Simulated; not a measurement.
# How the conductance of Os/LiF/Pt changes with thickness, part 7 of 7

Wanted: T(E), the conductance and its decay constant for Os/LiF/Pt. The lower electrode is Os hcp(0001), the upper one Pt fcc(111); the barrier is LiF rock salt(111) (F and F faces). In the first transport cell, after relaxation, the nearest pair of electrode and barrier is Os–F at 2.07 Å, along the normal, at the lower face and Pt–F at 2.15 Å, along the normal, at the upper one. All share a net of side 2.75 Å, which strains the lower electrode by +0.0 %, the upper one by -2.0 % and the barrier by -4.5 %, against typed lattice constants near PBE's. The first steps treat the bulk electrodes alone.

PBE DFT, plane waves, PAW files (the session's first sound run).

So far, transmission at the Fermi level (a spin, zone mean): step 5 (the open system: T(E)) 7.7e-8; step 6 (24 atoms, atomic planes in the barrier 5, gap between the …) 9.0e-5; step 7 (26 atoms, atomic planes in the barrier 7, gap between the …) 3.6e-6; step 9 (30 atoms, atomic planes in the barrier 11, gap between the …) 3.7e-9.

## 13. The same cell, other settings, 28 atoms

This step: PBE DFT, plane waves, PAW files; ballistic transmission by layer matching between semi-infinite leads; changed: output.transmission.kmesh = [9, 9], output.transmission.e_range = [-0.1, 0.1], output.transmission.de = 0.035.

System of this step: Os/LiF/Pt. The cell holds 28 atoms: 11 Os, 5 F, 4 Li and 8 Pt. Its edges and angles: a = 2.750 Å, b = 2.750 Å, c = 65.742 Å, α = 90.0°, β = 90.0°, γ = 120.0°. Regions: left electrode, 11 atoms (11 Os); barrier, 9 atoms (5 F and 4 Li); right electrode, 8 atoms (8 Pt). Vacuum lies along c.

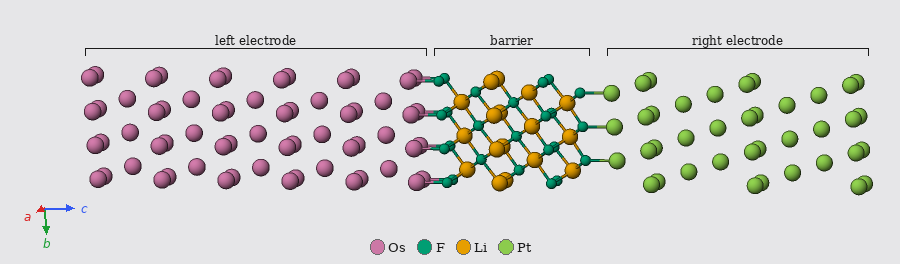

The cell of this step (osmium pink, fluorine teal, lithium orange, platinum green). 1×3×1 cells are drawn. Some periodic images of atoms are drawn too.

This run repeats an earlier one, its twin (the spectrum run, 9 atomic planes between the electrodes), with three settings changed (output.transmission.kmesh, output.transmission.e_range, output.transmission.de; files written aside). It is meant to test whether the mesh across the current is converged and what the energy window and step decide. Where the input is shown as a difference, that is against the step before, not the twin.

input.yaml reads:

```yaml
crystal:
  lattice:
    - [2.75, 0.0, 0.0]
    - [-1.375, 2.3815698604, 0.0]
    - [0.0, 0.0, 65.7423810679]
  atoms:
    - { symbol: Os, position: [0.0, 0.0, 0.1064762165] }
    - { symbol: Os, position: [0.33333333, 0.66666667, 0.1395779606] }
    - { symbol: Os, position: [0.0, 0.0, 0.1726797047] }
    - { symbol: Os, position: [0.33333333, 0.66666667, 0.2057814488] }
    - { symbol: Os, position: [0.0, 0.0, 0.2388831928] }
    - { symbol: Os, position: [0.33333333, 0.66666667, 0.2719849369] }
    - { symbol: Os, position: [0.0, 0.0, 0.305086681] }
    - { symbol: Os, position: [0.33333333, 0.66666667, 0.3381884251] }
    - { symbol: Os, position: [0.0, 0.0, 0.3712901692] }
    - { symbol: Os, position: [0.33333333, 0.66666667, 0.4043919133] }
    - { symbol: Os, position: [0.0, 0.0, 0.4360523766] }
    - { symbol: F, position: [0.0, 0.0, 0.4675477316] }
    - { symbol: Li, position: [0.33333333, 0.66666667, 0.4854650085] }
    - { symbol: F, position: [0.66666667, 0.33333333, 0.5028498462] }
    - { symbol: Li, position: [0.0, 0.0, 0.5219079418] }
    - { symbol: F, position: [0.33333333, 0.66666667, 0.5391492175] }
    - { symbol: Li, position: [0.66666667, 0.33333333, 0.5582062192] }
    - { symbol: F, position: [0.0, 0.0, 0.575418946] }
    - { symbol: Li, position: [0.33333333, 0.66666667, 0.5946429723] }
    - { symbol: F, position: [0.66666667, 0.33333333, 0.6107538015] }
    - { symbol: Pt, position: [0.66666667, 0.33333333, 0.6434586407] }
    - { symbol: Pt, position: [0.0, 0.0, 0.6789280475] }
    - { symbol: Pt, position: [0.33333333, 0.66666667, 0.7146940035] }
    - { symbol: Pt, position: [0.66666667, 0.33333333, 0.7504599595] }
    - { symbol: Pt, position: [0.0, 0.0, 0.7862259155] }
    - { symbol: Pt, position: [0.33333333, 0.66666667, 0.8219918715] }
    - { symbol: Pt, position: [0.66666667, 0.33333333, 0.8577578275] }
    - { symbol: Pt, position: [0.0, 0.0, 0.8935237835] }
kpoints:
  mp_grid: { grid: [12, 12, 1] }
scf:
  occupations: { method: fermi_dirac, width: 0.1 }
  max_iter: 150
hamiltonian:
  xc: pbe
output:
  transmission:
    kmesh: [9, 9]
    e_range: [-0.1, 0.1]
    de: 0.035
    leads: [[4, 6], [24, 25]]
  dos: { projected: true, e_range: [-6, 5], de: 0.05 }
  write_potential: true
  write_density: true
  volumetric_format: npy
```

The run is started by

```
> dft run input.yaml --threads 4 --pin off --max-ram 10240MiB --backend cpu --events-out ev --progress --plain --runs-dir out
```

Numbers of over 12 decimals in the logs are rounded to 6 here.

The program printed:

```text
[...]
Crystal: 28 atoms, lattice volume = 430.568 Å³
Basis set: ecut = 420 eV, 8433 PW (Γ)
Bands: 221, of which v1, the nominal top of the filled ones, is band 184 counted from 1 (183 counted from 0)
Symmetry: 6 space group operations
[...]
k-points: 19 of 144 (time reversal used)
[...]
SCF iter   1: F=—  HF=-230284.077360 eV  |F-HF|=—  |Δ(HF+E_count)|=         —  Δρ=1.31e-2  dr2=8.25e1  ethr=1.77e-3  ⟨swp⟩=7.0  Hψ=15515  notcnv=0  defer=115
[...]
SCF iter  11: F=-230283.953201 eV  HF=-230283.953201 eV  |F-HF|=5.98e-8  |Δ(HF+E_count)|=   1.16e-9  Δρ=1.81e-6  dr2=6.43e-8  ethr=2.72e-11  ⟨swp⟩=11.7  Hψ=15216  notcnv=0
SCF 1 converged in 11 iterations: F = -230283.953201 eV  dr2 = 6.43e-8
[...]
transmission: 74 of 720 steps passed
transmission: 146 of 720 steps passed
[...]
transmission: 720 of 720 steps passed
[...]
SCF converged after 11 iterations
Free energy (F): -230283.953201 eV
[...]
Internal energy: -230283.280499 eV  (E = F + TS)
E sigma→0 (E₀):  -230283.616850 eV
Entropy (-TS):   -0.672703 eV (-24.025 meV/atom)
Fermi energy:    15.521343 eV
[...]
--- Band table (eV; the first three rows and the last of 19) ---
  k-point 0: bands = [... 180 lower, 14.2168, 14.3450, 14.3450, 14.4518, 14.4518, 14.6712, 14.6712, 14.8994, ... 33 higher]
  k-point 1: bands = [... 180 lower, 14.1161, 14.3385, 14.3515, 14.3524, 14.3553, 14.4308, 14.5409, 14.6739, ... 33 higher]
  k-point 2: bands = [... 180 lower, 14.1007, 14.1129, 14.1859, 14.2003, 14.3376, 14.4339, 14.5568, 14.6432, ... 33 higher]
  k-point 18: bands = [... 180 lower, 15.5354, 16.0097, 16.4047, 16.7309, 16.9577, 16.9805, 17.0183, 17.0505, ... 33 higher]
--- Transmission ---
  basis      : 55 plane waves across, 60 finite elements along
  points     : 12, standing for a mesh of 9 x 9
[...]
channels       : 1.308642e0 a spin
[...]
slowest decay  : 0.1026 /Å at (0.2222, 0.2222)
[...]
channels       : 1.333333e0 a spin
[...]
slowest decay  : 0.1196 /Å at (0.0000, 0.0000)
  junction   : crystal 0 to crystal 1, 17.49 to 49.81 Å
    transmission   : 1.191526e-7 a spin
[...]
```

Run time: 2.2 min. Hardware: 4 threads of Arm Neoverse V1, shared host; peak memory 3.3 GiB.

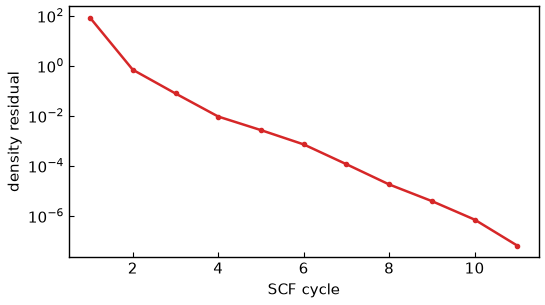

Residual by cycle in this run.

The run finished with changed settings (output.transmission.kmesh = [9, 9], output.transmission.e_range = [-0.1, 0.1] and output.transmission.de = 0.035); it serves as a test.

The transmission at the Fermi level, both spins, is 2.4e-7 against 1.5e-7 in the twin: a change of +54 %, at 0.73 times the CPU time.

The two runs compared:

```csv
quantity,this run,sound run,difference
"transmission at the Fermi level (a spin, zone mean)",1.192e-7,7.743e-8,4.2e-8
channels of the lower lead,1.3086,1.2253,0.0833
channels of the upper lead,1.3333,1.3889,-0.0556
```

The two runs differ clearly in the transmission at the Fermi level (a spin, zone mean): 1.2e-7 against 7.7e-8.

## 14. A repeat with changed settings, 24 atoms

This step: PBE DFT, plane waves, PAW files; ballistic transmission by layer matching between semi-infinite leads; changed: output.transmission.kmesh = [18, 18].

System of this step: Os/LiF/Pt. The cell holds 24 atoms: 11 Os, 3 F, 2 Li and 8 Pt. Cell: a = 2.750 Å, b = 2.750 Å, c = 60.970 Å, α = 90.0°, β = 90.0°, γ = 120.0°. Regions: left electrode, 11 atoms (11 Os); barrier, 5 atoms (3 F and 2 Li); right electrode, 8 atoms (8 Pt). Vacuum lies along c.

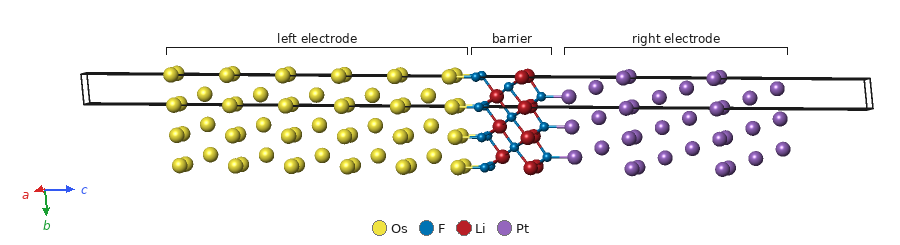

The cell of this step (osmium yellow, fluorine blue, lithium red, platinum purple). 1×3×1 cells are drawn. Some periodic images of atoms are drawn too.

This run repeats an earlier one, its twin (the conductance run, 5 atomic planes between the electrodes), with one setting changed (output.transmission.kmesh; files written aside). It is meant to test whether the mesh across the current is converged. Where the input is shown as a difference, that is against the step before, not the twin.

input.yaml reads:

```yaml
crystal:
  lattice:
    - [2.75, 0.0, 0.0]
    - [-1.375, 2.3815698604, 0.0]
    - [0.0, 0.0, 60.9697106983]
  atoms:
    - { symbol: Os, position: [0.0, 0.0, 0.1148111073] }
    - { symbol: Os, position: [0.33333333, 0.66666667, 0.150504035] }
    - { symbol: Os, position: [0.0, 0.0, 0.1861969627] }
    - { symbol: Os, position: [0.33333333, 0.66666667, 0.2218898903] }
    - { symbol: Os, position: [0.0, 0.0, 0.257582818] }
    - { symbol: Os, position: [0.33333333, 0.66666667, 0.2932757457] }
    - { symbol: Os, position: [0.0, 0.0, 0.3289686733] }
    - { symbol: Os, position: [0.33333333, 0.66666667, 0.364661601] }
    - { symbol: Os, position: [0.0, 0.0, 0.4003545287] }
    - { symbol: Os, position: [0.33333333, 0.66666667, 0.4360474563] }
    - { symbol: Os, position: [0.0, 0.0, 0.4701862807] }
    - { symbol: F, position: [0.0, 0.0, 0.5041470722] }
    - { symbol: Li, position: [0.33333333, 0.66666667, 0.5234669022] }
    - { symbol: F, position: [0.66666667, 0.33333333, 0.5422126139] }
    - { symbol: Li, position: [0.0, 0.0, 0.5629118807] }
    - { symbol: F, position: [0.33333333, 0.66666667, 0.5802838554] }
    - { symbol: Pt, position: [0.33333333, 0.66666667, 0.6155488087] }
    - { symbol: Pt, position: [0.66666667, 0.33333333, 0.6537947383] }
    - { symbol: Pt, position: [0.0, 0.0, 0.6923604307] }
    - { symbol: Pt, position: [0.33333333, 0.66666667, 0.7309261231] }
    - { symbol: Pt, position: [0.66666667, 0.33333333, 0.7694918155] }
    - { symbol: Pt, position: [0.0, 0.0, 0.8080575079] }
    - { symbol: Pt, position: [0.33333333, 0.66666667, 0.8466232003] }
    - { symbol: Pt, position: [0.66666667, 0.33333333, 0.8851888927] }
kpoints:
  mp_grid: { grid: [12, 12, 1] }
scf:
  occupations: { method: fermi_dirac, width: 0.1 }
  max_iter: 150
hamiltonian:
  xc: pbe
output:
  transmission:
    kmesh: [18, 18]
    e_range: [-0.26, 0.27]
    de: 0.0375
    leads: [[4, 6], [20, 21]]
```

The program printed:

```text
[...]
Crystal: 24 atoms, lattice volume = 399.310 Å³
Basis set: ecut = 420 eV, 7829 PW (Γ)
Bands: 209, of which v1, the nominal top of the filled ones, is band 174 counted from 1 (173 counted from 0)
Symmetry: 6 space group operations
[...]
k-points: 19 of 144 (time reversal used)
[...]
SCF iter   1: F=—  HF=-228251.804313 eV  |F-HF|=—  |Δ(HF+E_count)|=         —  Δρ=1.32e-2  dr2=5.25e1  ethr=1.77e-3  ⟨swp⟩=6.9  Hψ=15065  notcnv=0  defer=83
[...]
SCF iter  11: F=-228251.697762 eV  HF=-228251.697762 eV  |F-HF|=8.03e-8  |Δ(HF+E_count)|=  1.75e-10  Δρ=1.81e-6  dr2=8.44e-8  ethr=2.88e-11  ⟨swp⟩=11.7  Hψ=13275  notcnv=0
SCF 1 converged in 11 iterations: F = -228251.697762 eV  dr2 = 8.44e-8
[...]
transmission: 200 of 1998 steps passed
transmission: 400 of 1998 steps passed
[...]
transmission: 1998 of 1998 steps passed
SCF converged after 11 iterations
Free energy (F): -228251.697762 eV
[...]
Internal energy: -228251.025006 eV  (E = F + TS)
E sigma→0 (E₀):  -228251.361384 eV
Entropy (-TS):   -0.672757 eV (-28.032 meV/atom)
Fermi energy:    16.379927 eV
[...]
--- Band table (eV; the first three rows and the last of 19) ---
  k-point 0: bands = [... 170 lower, 15.0781, 15.2030, 15.2030, 15.3109, 15.3109, 15.5291, 15.5291, 15.7587, ... 31 higher]
  k-point 1: bands = [... 170 lower, 14.9743, 15.1974, 15.2095, 15.2114, 15.2131, 15.2907, 15.3987, 15.5318, ... 31 higher]
  k-point 2: bands = [... 170 lower, 14.9597, 14.9697, 15.0458, 15.0589, 15.1956, 15.2927, 15.4164, 15.4998, ... 31 higher]
  k-point 18: bands = [... 170 lower, 16.3888, 16.8694, 17.2632, 17.5905, 17.8165, 17.8392, 17.8770, 17.9095, ... 31 higher]
--- Transmission ---
  basis      : 55 plane waves across, 54 finite elements along
  points     : 37, standing for a mesh of 18 x 18
[...]
filled         : 16.1 meV over the level at which it is neutral
    channels       : 1.225309e0 a spin
[...]
slowest decay  : 0.1022 /Å at (0.2222, 0.2222)
[...]
filled         : 20.6 meV over the level at which it is neutral
    channels       : 1.370370e0 a spin
[...]
slowest decay  : 0.1172 /Å at (0.0000, 0.0000)
  junction   : crystal 0 to crystal 1, 17.49 to 45.04 Å
    transmission   : 7.463079e-5 a spin
[...]
resistance     : 1.1435e1 Ω µm² beyond half of each lead's own
```

Wall time 2 min (4 threads); peak memory 2.5 GiB.

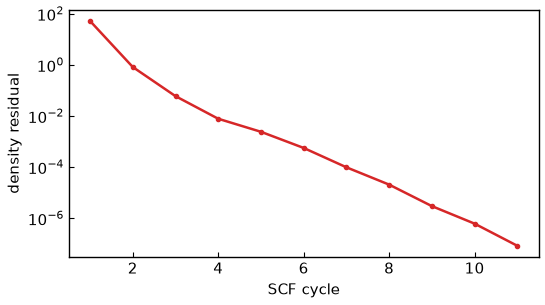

Residual by cycle in this run.

The run finished with changed settings (output.transmission.kmesh = [18, 18]); it serves as a test.

The conductance is 8.7e10 S/m² against 1.2e11 S/m² in the twin: a change of -24 %, at 0.63 times the CPU time.

Side by side:

```
                                           quantity  this run  sound run  difference
transmission at the Fermi level (a spin, zone mean)  7.463e-5   8.986e-5     -1.5e-5
                         channels of the lower lead    1.2253     1.1952      0.0301
                         channels of the upper lead    1.3704     1.3843     -0.0139
     ballistic conductance of the lower lead (S/m²)  1.446e15   1.418e15      2.7e13
     ballistic conductance of the upper lead (S/m²)  1.678e15   1.646e15      3.3e13
                        junction conductance (S/m²)  8.745e10   1.156e11     -2.8e10
   resistance-area product beyond the leads (Ω um²)    11.435     8.6511        2.78
```

The two runs differ clearly in the resistance-area product beyond the leads: 11.4 Ω um² against 8.65 Ω um².

## 15. Summary of results

```
1/G at 8.86 Å gap : 8.65 Ω um²
1/G at 18.4 Å gap : 6.2e6 Ω um²
decay constant β  : 1.42 Å⁻¹
```

What this shows: A fit of ln G against d gives β = 1.4 Å⁻¹, and step by step the slopes are 1.35, 1.47, 1.41 and 1.41 Å⁻¹. They agree within a fifth, so G falls as one exponential, by a factor of ten every 1.6 Å. At the Fermi level the layers of the barrier in the wide-window run (9 planes) hold from 5.6e-5 to 0.12 states an eV and atom. A semilocal functional narrows gaps, which tends to make the decay too slow. For band edges and narrow resonances between the energies solved the program's estimate reaches 58416 %, so such features can't be ruled out. The program's largest other error estimate on these conductances is 60 %, from the leads' potential steps, in the run that gave 1.2e11 S/m². In 5 of these 5 runs a lead's potential steps by more than 25 meV, which the program flags as too much. No spin-orbit coupling, phonons, disorder or image charges enter; the interfaces are ordered, one cell wide and lattice-matched by strain. Semilocal gaps are too small, which can bring a band edge of the barrier nearer to the Fermi level than it is.

[Logs are printed without paths, hosts, clocks, repeated set-up lines and the standing remarks that a program may print on its own settings, such as how far it seeks lower states.]

[Hosts, paths, dates, database ids (printed as entryN), source tags and the programs' standing remarks are cut or masked in the printed files.]
